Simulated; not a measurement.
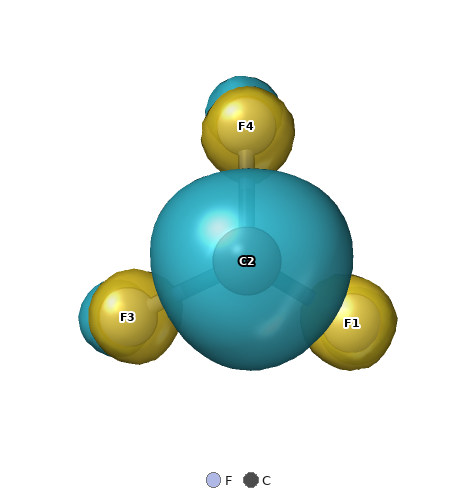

CF$_{3}$ (SMILES F[C-](F)F) (charge −1). The HOMO at ±0.2 Å⁻³ᐟ² (yellow and cyan are the two phases), seen across its widest extent.

Geometry: PBE0-D4/def2-TZVPD.

Level of theory: RKS PBE0-D4/def2-TZVPPD.

Where does this orbital lie, and at what energy?

By Hirshfeld shares it lies mainly on C2 (about 65 %), F1 (about 10 %), F3 (about 10 %) and F4 (about 10 %). Its energy is −0.19 eV.

Run time: a run of the PBE0-D4/def2-TZVPPD single point behind this (4 atoms in its input) took 1.4 s of wall time on 2 threads (processor not recorded). The program was a development build.
